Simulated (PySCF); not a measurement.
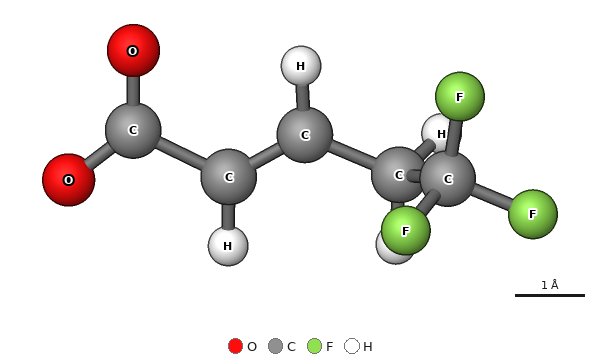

The structure as given in the input (ball-and-stick view, seen at a tilt).

**Excited-state calculation, with input and output: C5H4F3O2 (charge −1)**

- system: C5H4F3O2, charge −1
- method: TDDFT BHandHLYP/6-31++G**, vertical, IEF-PCM tetrahydrofuran (non-equilibrium linear response), core orbitals frozen in the response (PySCF 2.14.0)

The geometry comes from this level: GFN2-xTB. It belongs to a series of runs on one base structure; here: solvent tetrahydrofuran; BHandHLYP/6-31++G**; 25 states; level_shift 0.3; conv 1e-06.

**Input**
```
{"job": {"kind": "uv", "xc": "BHandHLYP", "basis": "6-31++G**", "solvent": "tetrahydrofuran", "nstates": 25, "ntriplets": 0, "tda": false, "scf": {"level_shift": 0.3, "conv": 1e-06}}, "charge": -1, "multiplicity": 1}
O      3.494871     0.491607     1.365937
C      2.750324    -0.139214     0.603988
O      2.964388    -1.171997    -0.041055
C      1.326732     0.487576     0.433854
C      0.395812    -0.063728    -0.321326
C     -0.980824     0.511232    -0.560422
C     -2.067782    -0.435402    -0.112548
F     -2.062689    -1.610731    -0.760294
F     -2.035521    -0.718997     1.196102
F     -3.311169     0.079809    -0.332583
H      1.161815     1.417248     0.967100
H      0.619367    -0.992426    -0.829338
H     -1.146314     0.701175    -1.625803
H     -1.109689     1.443376    -0.005779
```

The first line tells a small driver script what to run in PySCF; the rest is the geometry in Å.

Hardware: 1 CPU thread, shared host.

Launched with:
```bash
OMP_NUM_THREADS=1 python <driver script> task.json out
```

**Output**
```
final grid: 134760 points
cycle   1  E = -642.3677245504  dE =  1.850e+00  |g| = 1.431e+00  |ddm| = 4.748e+00
cycle   2  E = -642.6221072043  dE = -2.544e-01  |g| = 1.039e+00  |ddm| = 3.031e+00
cycle   3  E = -642.7869654790  dE = -1.649e-01  |g| = 2.141e-01  |ddm| = 1.108e+00
cycle   4  E = -642.7959721156  dE = -9.007e-03  |g| = 4.539e-02  |ddm| = 3.853e-01
cycle   5  E = -642.7965357468  dE = -5.636e-04  |g| = 1.006e-02  |ddm| = 1.441e-01
cycle   6  E = -642.7965995377  dE = -6.379e-05  |g| = 4.924e-03  |ddm| = 5.318e-02
cycle   7  E = -642.7966145180  dE = -1.498e-05  |g| = 1.930e-03  |ddm| = 2.166e-02
cycle   8  E = -642.7966183980  dE = -3.880e-06  |g| = 1.067e-03  |ddm| = 1.525e-02
cycle   9  E = -642.7966194216  dE = -1.024e-06  |g| = 4.647e-04  |ddm| = 9.710e-03
cycle  10  E = -642.7966196844  dE = -2.628e-07  |g| = 2.187e-04  |ddm| = 6.256e-03
level shift removed, Fock matrix diagonalised once more
converged SCF energy = -642.7966196844

Static polarisability (au): isotropic 87.108, principal 62.876 84.450 113.999

Singlet excitations
state   eV       nm        f      main configurations
  1   5.4877    225.9   0.00011   H->L+1 0.74
  2   5.7505    215.6   0.00042   H-1->L+1 0.69
  3   6.6176    187.4   0.09110   H-2->L+1 0.70
  4   6.7101    184.8   0.12655   H->L 0.41, H->L+3 0.23, H->L+1 0.10
  5   6.7579    183.5   0.04451   H-1->L 0.23, H-1->L+3 0.23, H-3->L+1 0.14
  6   6.9119    179.4   0.13254   H-3->L 0.29, H-2->L 0.25, H-2->L+1 0.12
  7   6.9683    177.9   0.29494   H-3->L+1 0.25, H-2->L 0.21, H-2->L+3 0.19
  8   7.0497    175.9   0.11610   H-3->L 0.38, H-3->L+1 0.37
  9   7.3502    168.7   0.00263   H->L+2 0.42, H->L+3 0.12, H-1->L+2 0.12
 10   7.4626    166.1   0.00692   H->L+2 0.29, H->L 0.27, H->L+3 0.13
 11   7.4668    166.0   0.00609   H-3->L+2 0.40, H-2->L+2 0.37
 12   7.6196    162.7   0.00526   H-1->L+2 0.22, H-2->L+2 0.16, H-1->L 0.11
 13   7.6291    162.5   0.01025   H-1->L+3 0.28, H-1->L 0.26, H-1->L+6 0.14
 14   7.6648    161.8   0.00766   H-3->L+2 0.31, H-1->L+2 0.20
 15   7.7638    159.7   0.01678   H-2->L 0.34, H-2->L+3 0.24, H-2->L+2 0.10
 16   7.8312    158.3   0.01529   H-3->L+3 0.64
 17   7.8783    157.4   0.00450   H->L+4 0.54, H->L+8 0.26
 18   8.0267    154.5   0.00128   H-1->L+4 0.39, H-1->L+8 0.22
 19   8.0820    153.4   0.00953   H-3->L+4 0.32, H-2->L+4 0.29, H-2->L+8 0.09
 20   8.1963    151.3   0.02805   H-3->L+4 0.25, H-2->L+8 0.16, H-2->L+4 0.14
 21   8.2135    151.0   0.02096   H->L+6 0.19, H->L+9 0.17
 22   8.2283    150.7   0.03866   H->L+6 0.22, H->L+3 0.11, H->L+5 0.09
 23   8.3288    148.9   0.01621   H->L+5 0.29, H->L+8 0.13
 24   8.3473    148.5   0.02402   H-1->L+6 0.33, H-1->L+3 0.20, H-1->L+8 0.09
 25   8.4436    146.8   0.00134   H-2->L+6 0.21, H-1->L+5 0.14, H-2->L+3 0.10
```

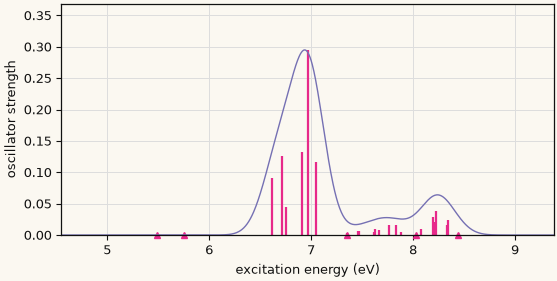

Computed excitations as sticks (degenerate states added up, dark ones marked on the axis), with a Gaussian envelope of 0.35 eV full width at half maximum, scaled to the tallest. Of the 25 states the lowest lies at 5.49 eV (f = 0.000); the strongest line is at 6.97 eV, or 178 nm (f = 0.295).

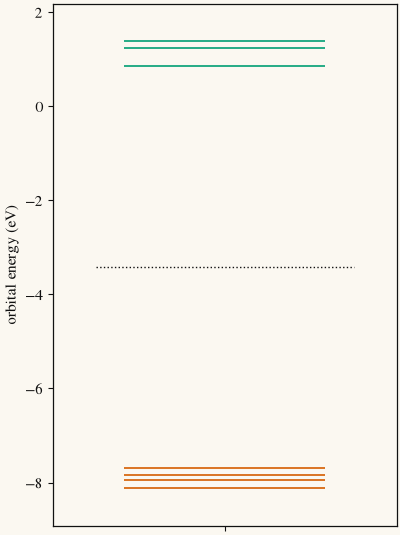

Orbital energies near the frontier; the dotted line parts filled from empty levels, and levels within 0.02 eV of each other stand side by side. Highest filled −7.69 eV, lowest empty 0.84 eV, 8.53 eV apart.

**Key numbers**

```csv
quantity,value
outcome,converged
total energy,−642.796620 hartree
HOMO,−7.69 eV
LUMO,0.84 eV
mean polarisability,87.11 a.u.
lowest excitation,5.49 eV
wall time,77 s
peak memory,0.99 GiB
```

**Remarks**

Settings chosen away from the usual ones: solvent tetrahydrofuran; BHandHLYP/6-31++G**; 25 states; level_shift 0.3; conv 1e-06.

Hardware: one thread of Arm Neoverse V1. The machine was shared with other jobs.
